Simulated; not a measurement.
# HfMoN2 (HfN-MoN rocksalt ordered along 001): lattice stability ahead of a resistivity run

The plan: relax HfMoN2 (HfN-MoN rocksalt ordered along 001), check its phonons, and, if the lattice is stable, compute its Eliashberg function and ρ(T).

Program: an electronic-structure code. Level of theory: DFT PBE, scalar-relativistic, plane waves, PAW. Results are calculated unless marked as measured.

The structure was built from a prototype and need not be the compound's stable phase.

**1. The starting structure**

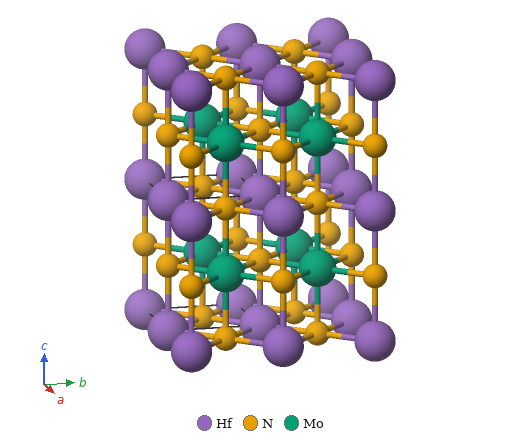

The cell as given, slightly off an axis (hafnium purple, nitrogen orange, molybdenum teal). 2×2×2 cells are drawn. Some periodic images of atoms are drawn too.

**2. Rough relaxation**

The start is far from rest, so a relaxation with loose thresholds does the first part.

The input, input.yaml:

```yaml
crystal:
  lattice:
    - [2.1925, 2.1925, 0.0]
    - [-2.1925, 2.1925, 0.0]
    - [0.0, 0.0, 4.385]
  atoms:
    - { symbol: Hf, position: [0.0, 0.0, 0.0] }
    - { symbol: "N", position: [0.5, 0.5, 0.0] }
    - { symbol: Mo, position: [0.5, 0.5, 0.5] }
    - { symbol: "N", position: [0.0, 0.0, 0.5] }
kpoints:
  mp_grid: { grid: [6, 6, 4] }
hamiltonian:
  xc: pbe
scf:
  occupations: { method: gaussian, width: 0.1 }
output:
  forces: true
  stress: true
  eigenvalues: true
relax:
  adjacent_minimum: "off"
  f_tol: 0.05
  max_steps: 80
  cell: { stress_tol: 0.5 }
```

Run with:

```
$ dft run input.yaml --threads 4 --pin off --max-ram 16384MiB --backend cpu --events-out ev --progress --plain --runs-dir out
```

Numbers of over 12 decimals in the logs are rounded to 6 here.

What it wrote:

```text
The last accepted step is kept in <dir> (removed where the run ends without a failure and the disk answers)
Engine: dft, aarch64-unknown-linux-gnu
Pseudopotentials: kind: paw
Pseudopotential: Hf, paw, valence charge 26, recommended cutoff 420 eV (normal), Hf.paw
Pseudopotential: N, paw, valence charge 5, recommended cutoff 420 eV (normal), N.paw
Pseudopotential: Mo, paw, valence charge 14, recommended cutoff 420 eV (normal), Mo.paw
Functional definition: PBE
  parameter kappa = 0.804
  parameter beta = 0.066725
  exchange = pbe_x(kappa = kappa, mu = beta*pi^2/3)
  correlation = pbe_c(beta = beta)
Crystal: 4 atoms, lattice volume = 42.158 Å³
Basis set: ecut = 420 eV, 823 PW (Γ), exchange–correlation on 48×48×60 points (8 copies of the dense FFT grid, shifted against one another)
Bands: 30, of which v1, the nominal top of the filled ones, is band 25 counted from 1 (24 counted from 0)
Symmetry: 16 space group operations
Space group: P4/mmm (ITA 123), of the structure as read, at distance tolerance 3.5e-5 Å
k-points: 30 of 144
Non-local potential: Hf, projectors of the file, l = 0: 3, l = 1: 2, l = 2: 2, l = 3: 3
Non-local potential: N, projectors of the file, l = 0: 2, l = 1: 2, l = 2: 1
Non-local potential: Mo, projectors of the file, l = 0: 3, l = 1: 2, l = 2: 2, l = 3: 1
PAW form: soft (Blöchl's): semilocal exchange-correlation on the pseudo side does not see the compensation charge
PAW one-centre angular grid: Hf, 590 points (default); XC on 64 Gauss nodes
PAW one-centre angular grid: N, 110 points (default); XC on 64 Gauss nodes
PAW one-centre angular grid: Mo, 590 points (default); XC on 64 Gauss nodes
Initial density: superposition of atomic densities (neutral atoms: chi_scale 0, normalization atom), corrected by the library's trained network
Initial wavefunctions: pseudopotential atomic-orbital guess
Functional: x = pbe(κ = 0.804, μ = 0.219515), c = pbe(β = 0.066725)
SCF iter   1: F=—  HF=-21448.782742 eV  |F-HF|=—  |Δ(HF+E_count)|=         —  Δρ=1.12e-2  dr2=3.36e-2  ethr=1.77e-3  ⟨swp⟩=5.0  Hψ=3185  notcnv=0
preconditioner: auto → Kerker (q_TF=auto, 2.807 Å⁻¹)  [metal: Δε(μ)=0.048 eV  Ē_g=17.990 eV  σ=0.100 eV  W_gap=0.26  n_scr=14 (ndim 8)  ℏωp=38.8 eV  f_vac=0.000  D(μ)=3.89/eV (n_scr^D=48)]
SCF iter   2: F=—  HF=-21448.777173 eV  |F-HF|=—  |Δ(HF+E_count)|=   5.57e-3  Δρ=5.09e-3  dr2=9.49e-3  ethr=6.72e-5  ⟨swp⟩=1.4  Hψ=1159  notcnv=0
SCF iter   3: F=—  HF=-21448.775314 eV  |F-HF|=—  |Δ(HF+E_count)|=   1.86e-3  Δρ=8.89e-4  dr2=4.72e-4  ethr=1.90e-5  ⟨swp⟩=2.4  Hψ=1336  notcnv=0  defer=1
SCF iter   4: F=—  HF=-21448.775324 eV  |F-HF|=—  |Δ(HF+E_count)|=   9.88e-6  Δρ=4.20e-4  dr2=4.00e-5  ethr=9.44e-7  ⟨swp⟩=2.0  Hψ=1608  notcnv=0  defer=2
SCF iter   5: F=—  HF=-21448.775247 eV  |F-HF|=—  |Δ(HF+E_count)|=   7.72e-5  Δρ=1.39e-4  dr2=5.40e-6  ethr=8.00e-8  ⟨swp⟩=2.1  Hψ=1616  notcnv=0  defer=2
SCF iter   6: F=—  HF=-21448.775427 eV  |F-HF|=—  |Δ(HF+E_count)|=   1.80e-4  Δρ=5.29e-5  dr2=5.85e-7  ethr=1.08e-8  ⟨swp⟩=2.0  Hψ=1636  notcnv=0  defer=2
SCF iter   7: F=-21448.775427 eV  HF=-21448.775427 eV  |F-HF|=9.94e-9  |Δ(HF+E_count)|=   4.72e-8  Δρ=7.56e-6  dr2=1.51e-8  ethr=2.00e-10  ⟨swp⟩=6.4  Hψ=3611  notcnv=0
SCF 1 converged in 7 iterations: F = -21448.775427 eV  dr2 = 1.51e-8
  greatest PAW one-centre occupation: 0.998 electrons in one spin orbital (limit 2), on the Hf atom at site 0 (counted from 0), in its partial waves of l = 0
relax step   1: F+E_penalty+E_count = -21448.77542660 eV  Δ(F+E_penalty+E_count) = +0.000e0 eV  max|allowed force component| = 5.423e-30 eV/Å  Δτ_max = 0.0000 Å  P = +13.375 GPa  Ω = 42.158 Å³  (7 SCF iters, dr2 threshold 1.00e-7 eV, accepted)
Crystal: 4 atoms, lattice volume = 44.479 Å³
Basis set: ecut = 420 eV, 855 PW (Γ), exchange–correlation on 48×48×60 points (8 copies of the dense FFT grid, shifted against one another)
Initial density: handed on by an earlier stage of this run
Initial wavefunctions: those handed on with the density
iter 1 solved again at ethr=5.50e-4 eV; its pass at ethr=3.10e-3 eV (dr2=2.75e-1 eV) is discarded
SCF iter   1: F=—  HF=-21448.882030 eV  |F-HF|=—  |Δ(HF+E_count)|=         —  Δρ=1.68e-2  dr2=2.76e-1  ethr=5.50e-4  ⟨swp⟩=1.0  Hψ=4693  notcnv=0
preconditioner: auto → Kerker (q_TF=auto, 2.782 Å⁻¹)  [metal: Δε(μ)=0.027 eV  Ē_g=17.675 eV  σ=0.100 eV  W_gap=0.15  n_scr=14 (ndim 8)  ℏωp=37.8 eV  f_vac=0.000  D(μ)=3.69/eV (n_scr^D=36)]
SCF iter   2: F=—  HF=-21448.851657 eV  |F-HF|=—  |Δ(HF+E_count)|=   3.04e-2  Δρ=8.79e-3  dr2=9.54e-2  ethr=5.50e-4  ⟨swp⟩=1.3  Hψ=911  notcnv=0
SCF iter   3: F=—  HF=-21448.835659 eV  |F-HF|=—  |Δ(HF+E_count)|=   1.60e-2  Δρ=1.80e-3  dr2=2.43e-3  ethr=1.91e-4  ⟨swp⟩=1.8  Hψ=987  notcnv=0
SCF iter   4: F=—  HF=-21448.835578 eV  |F-HF|=—  |Δ(HF+E_count)|=   8.11e-5  Δρ=1.08e-3  dr2=3.49e-4  ethr=4.86e-6  ⟨swp⟩=2.0  Hψ=1744  notcnv=0  defer=1
SCF iter   5: F=—  HF=-21448.834992 eV  |F-HF|=—  |Δ(HF+E_count)|=   5.85e-4  Δρ=4.38e-4  dr2=6.53e-5  ethr=6.99e-7  ⟨swp⟩=2.0  Hψ=1592  notcnv=0  defer=1
SCF iter   6: F=—  HF=-21448.835144 eV  |F-HF|=—  |Δ(HF+E_count)|=   1.52e-4  Δρ=9.66e-5  dr2=3.59e-6  ethr=1.31e-7  ⟨swp⟩=2.4  Hψ=1670  notcnv=0  defer=1
SCF iter   7: F=—  HF=-21448.835141 eV  |F-HF|=—  |Δ(HF+E_count)|=   2.83e-6  Δρ=2.25e-5  dr2=1.94e-7  ethr=8.00e-10  ⟨swp⟩=7.1  Hψ=4329  notcnv=0
SCF iter   8: F=-21448.835141 eV  HF=-21448.835141 eV  |F-HF|=1.48e-7  |Δ(HF+E_count)|=   6.08e-8  Δρ=8.74e-6  dr2=3.31e-8  ethr=3.87e-10  ⟨swp⟩=4.0  Hψ=3246  notcnv=0
SCF 2 converged in 8 iterations: F = -21448.835141 eV  dr2 = 3.31e-8
relax step   2: F+E_penalty+E_count = -21448.83514100 eV  Δ(F+E_penalty+E_count) = -5.971e-2 eV  max|allowed force component| = 1.688e-28 eV/Å  Δτ_max = 0.0000 Å  P = -3.392 GPa  Ω = 44.479 Å³  energy of the carried Pulay correction = -7.507e-3 eV  (8 SCF iters, dr2 threshold 4.00e-7 eV, accepted)
Crystal: 4 atoms, lattice volume = 43.990 Å³
iter 1 solved again at ethr=2.56e-5 eV; its pass at ethr=3.10e-3 eV (dr2=1.28e-2 eV) is discarded
SCF iter   1: F=—  HF=-21448.844037 eV  |F-HF|=—  |Δ(HF+E_count)|=         —  Δρ=3.49e-3  dr2=1.23e-2  ethr=2.56e-5  ⟨swp⟩=1.9  Hψ=4230  notcnv=0
preconditioner: auto → Kerker (q_TF=auto, 2.787 Å⁻¹)  [metal: Δε(μ)=0.042 eV  Ē_g=17.839 eV  σ=0.100 eV  W_gap=0.22  n_scr=14 (ndim 8)  ℏωp=38.0 eV  f_vac=0.000  D(μ)=4.73/eV (n_scr^D=58)]
SCF iter   2: F=—  HF=-21448.842750 eV  |F-HF|=—  |Δ(HF+E_count)|=   1.29e-3  Δρ=1.75e-3  dr2=3.76e-3  ethr=2.47e-5  ⟨swp⟩=1.2  Hψ=907  notcnv=0
SCF iter   3: F=—  HF=-21448.842225 eV  |F-HF|=—  |Δ(HF+E_count)|=   5.25e-4  Δρ=4.50e-4  dr2=1.84e-4  ethr=7.52e-6  ⟨swp⟩=2.4  Hψ=1325  notcnv=0
SCF iter   4: F=—  HF=-21448.842299 eV  |F-HF|=—  |Δ(HF+E_count)|=   7.39e-5  Δρ=2.40e-4  dr2=2.95e-5  ethr=3.69e-7  ⟨swp⟩=2.0  Hψ=1593  notcnv=0
SCF iter   5: F=—  HF=-21448.842292 eV  |F-HF|=—  |Δ(HF+E_count)|=   7.25e-6  Δρ=8.24e-5  dr2=1.97e-6  ethr=5.89e-8  ⟨swp⟩=2.2  Hψ=1401  notcnv=0
SCF iter   6: F=-21448.842292 eV  HF=-21448.842292 eV  |F-HF|=1.52e-7  |Δ(HF+E_count)|=   3.29e-7  Δρ=1.62e-5  dr2=9.62e-8  ethr=8.00e-10  ⟨swp⟩=5.6  Hψ=3896  notcnv=0
SCF 3 converged in 6 iterations: F = -21448.842292 eV  dr2 = 9.62e-8
relax step   3: F+E_penalty+E_count = -21448.84229187 eV  Δ(F+E_penalty+E_count) = -7.151e-3 eV  max|allowed force component| = 2.879e-29 eV/Å  Δτ_max = 0.0000 Å  P = -0.238 GPa  Ω = 43.990 Å³  energy of the carried Pulay correction = -5.961e-3 eV  (6 SCF iters, dr2 threshold 4.00e-7 eV, accepted)
Initial wavefunctions: pseudopotential atomic-orbital guess (no wavefunctions were taken with the density)
iter 1 solved again at ethr=5.31e-8 eV; its pass at ethr=3.10e-3 eV (dr2=2.66e-5 eV) is discarded
SCF iter   1: F=—  HF=-21448.849313 eV  |F-HF|=—  |Δ(HF+E_count)|=         —  Δρ=3.00e-4  dr2=6.85e-6  ethr=5.31e-8  ⟨swp⟩=3.1  Hψ=5520  notcnv=0
preconditioner: auto → Kerker (q_TF=auto, 2.787 Å⁻¹)  [metal: Δε(μ)=0.009 eV  Ē_g=17.806 eV  σ=0.100 eV  W_gap=0.05  n_scr=14 (ndim 8)  ℏωp=38.0 eV  f_vac=0.000  D(μ)=4.72/eV (n_scr^D=58)]
SCF iter   2: F=—  HF=-21448.849484 eV  |F-HF|=—  |Δ(HF+E_count)|=   1.72e-4  Δρ=1.55e-4  dr2=1.54e-6  ethr=1.37e-8  ⟨swp⟩=2.0  Hψ=1610  notcnv=0
SCF iter   3: F=—  HF=-21448.849493 eV  |F-HF|=—  |Δ(HF+E_count)|=   8.36e-6  Δρ=4.53e-5  dr2=1.35e-7  ethr=3.08e-9  ⟨swp⟩=2.0  Hψ=1410  notcnv=0
SCF iter   4: F=—  HF=-21448.849493 eV  |F-HF|=—  |Δ(HF+E_count)|=   3.30e-7  Δρ=1.65e-5  dr2=5.44e-8  ethr=2.71e-10  ⟨swp⟩=2.1  Hψ=1631  notcnv=0
iter 5 did not close the SCF: its close was put off for the readings that it lacked (scf_convergence_deferred on its scf_iter line)
SCF iter   5: F=-21448.849493 eV  HF=-21448.849493 eV  |F-HF|=2.62e-10  |Δ(HF+E_count)|=   2.38e-8  Δρ=2.12e-6  dr2=8.88e-10  ethr=1.09e-10  ⟨swp⟩=2.0  Hψ=1398  notcnv=0
SCF iter   6: F=-21448.849493 eV  HF=-21448.849493 eV  |F-HF|=2.91e-11  |Δ(HF+E_count)|=  5.02e-10  Δρ=5.64e-7  dr2=7.29e-11  ethr=1.78e-12  ⟨swp⟩=2.1  Hψ=3224  notcnv=0
SCF 4 converged in 6 iterations: F = -21448.849493 eV  dr2 = 7.29e-11
relax step   4: F+E_penalty+E_count = -21448.84949300 eV  Δ(F+E_penalty+E_count) = -7.201e-3 eV  max|allowed force component| = 1.617e-29 eV/Å  Δτ_max = 0.0000 Å  P = -0.024 GPa  Ω = 43.990 Å³  stress off target by 2.80e-1 GPa  SCF on the basis re-selected at this cell (its energy is not comparable with the rows above)  (6 SCF iters)
basis re-selected at this cell: Δ(F+E_penalty+E_count) = -7.201e-3 eV, ΔP = +0.214 GPa vs the last step (what re-selecting the basis moved, of the pressure what is left beyond the Pulay correction that the steps carried, after the strain that the cell walked since its last selection, with what the two solves' SCF thresholds leave and, on support functions, any second-order correction that the steps lacked; it is no m [...]
SCF converged after 6 iterations
Free energy (F): -21448.849493 eV
Harris-Foulkes:  -21448.849493 eV  (|F-HF|=2.91e-11)
Internal energy: -21448.825900 eV  (E = F + TS)
E sigma→0 (E₀):  -21448.837696 eV
Entropy (-TS):   -0.023593 eV (-5.898 meV/atom)
Fermi energy:    21.986055 eV
--- Per-component energies (eV) ---
  E_band       = 135.132368
  E_kinetic    = 1129.175197
  E_local      = -6029.027074  (includes V_loc(G=0)·N_el)
  E_nonlocal   = -1009.440394
  E_hartree    = 2726.754063
  E_xc         = -605.201680
  E_vxc        = -650.295804  (∫ρ·V_xc dr)
  E_paw        = -10383.379878  (= ΣΔE_a)
  E_vpaw       = 1241.212075  (= ΣTr[D̂ρ^β])
  E_aug_tail   = 0.000248  (compensation charges beyond the density's cutoff)
  E_ewald      = -7277.706383
  E_smearing   = -0.023593  (= −TS)
  E_closure    = -0.000000  (closes the sum)
  Σ components = -21448.849493   (vs F -21448.849493, Δ=0.00e0)
--- Forces (eV/Å), atoms counted from 1 ---
  atom   1  Hf     0.00000000     0.00000000     0.00000000
  atom   2  N      0.00000000    -0.00000000     0.00000000
  atom   3  Mo     0.00000000    -0.00000000     0.00000000
  atom   4  N     -0.00000000     0.00000000     0.00000000
  max |Σ_I F_I| component: 4.58e-29 eV/Å
--- Stress (GPa, compression-positive) ---
        0.104815       0.000000       0.000000
        0.000000       0.104815       0.000000
        0.000000       0.000000      -0.280252
  P = ⅓ Tr σ = -0.0235 GPa (-0.235 kbar)
--- Band table (eV; the first three rows and the last of 30) ---
  k-point 0: bands = [... 21 lower, 19.2330, 19.2330, 19.2428, 20.3409, 20.3409, 20.9331, 21.6189, 22.0618, ... 1 higher]
  k-point 1: bands = [... 21 lower, 18.2665, 18.5228, 18.5228, 20.3833, 21.5957, 21.5957, 21.6913, 23.5288, ... 1 higher]
  k-point 2: bands = [... 21 lower, 18.1644, 18.1644, 18.2523, 19.7088, 21.7688, 22.6949, 22.6949, 24.2125, ... 1 higher]
  k-point 29: bands = [... 21 lower, 16.4740, 16.4740, 21.6573, 21.6573, 23.4717, 23.5177, 23.5177, 24.1379, ... 1 higher]
--- Relaxed structure (3 steps of the walk, 3 accepted, 1 SCFs on fresh bases) ---
  F+E_penalty+E_count = -21448.84949300 eV   max|allowed force component| = 1.617e-29 eV/Å   (the final SCF, on the basis selected at the relaxed cell)
  cell:  # Å, volume = 43.9903 Å³
    - [2.225910, 2.225910, 0.0]
    - [-2.225910, 2.225910, 0.0]
    - [0.0, 0.0, 4.439268]
  atoms:
    - { symbol: Hf, position: [0, 0, 0.0] }
    - { symbol: N, position: [0.500000, 0.500000, 0.0] }
    - { symbol: Mo, position: [0.500000, 0.500000, 0.500000] }
    - { symbol: N, position: [0, 0, 0.500000] }
```

The job ended after 2.9 s (4 threads of Arm Neoverse V2, shared host; peak memory 0.38 GiB).

Step by step:

```csv
step,energy less that of the first step (eV),largest force component (eV/Å),pressure (GPa),volume (Å³)
1,0.0000,0.0000,13.38,42.16
2,-0.0597,0.0000,-3.39,44.48
3,-0.0669,0.0000,-0.24,43.99
4*,-0.0741,0.0000,-0.02,43.99
```

Relaxation steps marked * repeat the geometry before them on a plane-wave basis chosen anew for their cell, so energy and pressure can jump there.

The run keeps the 16 symmetry operations that it works with, so distortions that break them were not tested.

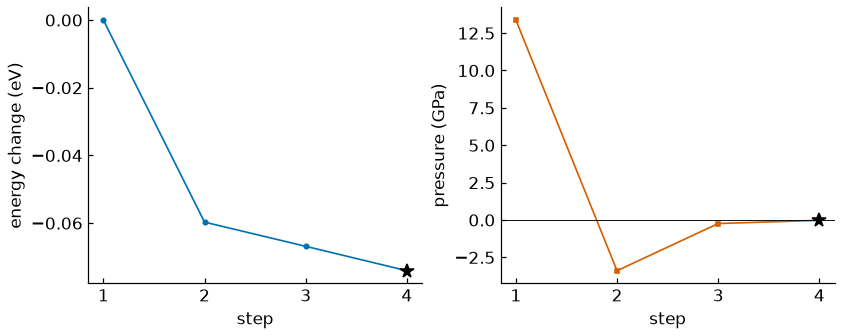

Energy and pressure along the relaxation. Stars mark steps on a basis chosen anew.

```csv
"conventional cell, symmetrised",before,after,change
a (Å),3.101,3.148,+1.5 %
b (Å),3.101,3.148,+1.5 %
c (Å),4.385,4.439,+1.2 %
volume (Å³/atom),10.54,11.00,+4.3 %
```

Final coordinates:

```xyz
4
Lattice="2.2259 2.2259 0.0000 -2.2259 2.2259 0.0000 0.0000 0.0000 4.4393" Properties=species:S:1:pos:R:3 pbc="T T T"
Hf    0.0000    0.0000    0.0000
N     0.0000    2.2259    0.0000
Mo    0.0000    2.2259    2.2196
N     0.0000    0.0000    2.2196
```

This step gave:

| Property | Result |
| --- | --- |
| pressure | -0.02354 GPa |
| volume per atom | 11.00 Å³ |
| metallic on mesh | yes |
| gap on the k-mesh | 0 eV |

The largest force is now zero by symmetry and the largest stress component 0.28 GPa.

**3. Relaxation**

The structure is brought to rest under this functional.

input.yaml, the sections that differ from step 2:

```yaml
crystal:
  lattice:
    - [2.2259099417, 2.2259099417, 0.0]
    - [-2.2259099417, 2.2259099417, 0.0]
    - [0.0, 0.0, 4.4392677326]
  atoms:
    - { symbol: Hf, position: [0.0, 0.0, 0.0] }
    - { symbol: "N", position: [0.5, 0.5, 0.0] }
    - { symbol: Mo, position: [0.5, 0.5, 0.5] }
    - { symbol: "N", position: [0.0, 0.0, 0.5] }
kpoints:
  mp_grid: { grid: [10, 10, 8] }
relax:
  adjacent_minimum: "off"
  f_tol: 0.005
  max_steps: 80
  cell: { stress_tol: 0.05 }
# hamiltonian, scf, output: as in step 2
```

What it wrote:

```text
[the first part of the log is left out]
  E_vpaw       = 1241.187450  (= ΣTr[D̂ρ^β])
  E_aug_tail   = 0.000245  (compensation charges beyond the density's cutoff)
  E_ewald      = -7276.400601
  E_smearing   = -0.013950  (= −TS)
  E_closure    = -0.000000  (closes the sum)
  Σ components = -21448.860786   (vs F -21448.860786, Δ=0.00e0)
[...]
--- Stress (GPa, compression-positive) ---
       -0.011636      -0.000000      -0.000000
       -0.000000      -0.011636      -0.000000
       -0.000000      -0.000000       0.023072
  P = ⅓ Tr σ = -0.0001 GPa (-0.001 kbar)
--- Band table (eV; the first three rows and the last of 105) ---
[...]
--- Relaxed structure (5 steps of the walk, 5 accepted, 1 SCFs on fresh bases) ---
[...]
cell:  # Å, volume = 43.9764 Å³
    - [2.218856, 2.218856, 0]
    - [-2.218856, 2.218856, 0]
    - [0, 0, 4.466128]
  atoms:
    - { symbol: Hf, position: [0, 0, 0] }
    - { symbol: N, position: [0.500000, 0.500000, 0] }
    - { symbol: Mo, position: [0.500000, 0.500000, 0.500000] }
    - { symbol: N, position: [0, 0, 0.500000] }
```

Run time: 11 s. Hardware: 4 threads; peak memory 0.46 GiB.

The steps of the relaxation:

```
step  energy less that of the first step (eV)  largest force component (eV/Å)  pressure (GPa)  volume (Å³)
   1                                   0.0000                          0.0000           -0.11        43.99
   2                                  -0.0036                          0.0000            0.07        43.96
   3                                  -0.0037                          0.0000           -0.08        43.99
   4                                  -0.0038                          0.0000            0.05        43.97
   5                                  -0.0037                          0.0000            0.00        43.98
   6                                  -0.0037                          0.0000            0.00        43.98
```

The log counts 1 steps on a newly chosen plane-wave basis, not all of them marked here; energy and pressure can jump at such steps.

```
conventional cell, symmetrised  before  after  change
                         a (Å)   3.148  3.138  -0.3 %
                         b (Å)   3.148  3.138  -0.3 %
                         c (Å)   4.439  4.466  +0.6 %
              volume (Å³/atom)   11.00  10.99  -0.0 %
```

Final coordinates:

```cif
data_structure
_symmetry_space_group_name_H-M 'P 1'
_symmetry_Int_Tables_number 1
_cell_length_a 3.1379
_cell_length_b 3.1379
_cell_length_c 4.4661
_cell_angle_alpha 90.000
_cell_angle_beta 90.000
_cell_angle_gamma 90.000
_cell_volume 43.98
loop_
_atom_site_label
_atom_site_type_symbol
_atom_site_fract_x
_atom_site_fract_y
_atom_site_fract_z
_atom_site_occupancy
Hf1 Hf 0.00000 0.00000 0.00000 1
N2 N 0.50000 0.50000 0.00000 1
Mo3 Mo 0.50000 0.50000 0.50000 1
N4 N 0.00000 0.00000 0.50000 1
```

This step gave:

| Quantity | Value |
| --- | --- |
| pressure | -6.63e-5 GPa |
| volume per atom | 10.99 Å³ |

The largest force is now zero by symmetry and the largest stress component 0.023 GPa.

[end of part 1 of 3]

[Logs are printed without paths, hosts, clocks, repeated set-up lines and the standing remarks that a program may print on its own settings, such as how far it seeks lower states.]

[Hosts, paths, dates, database ids (printed as entryN), source tags and the programs' standing remarks are cut or masked in the printed files.]
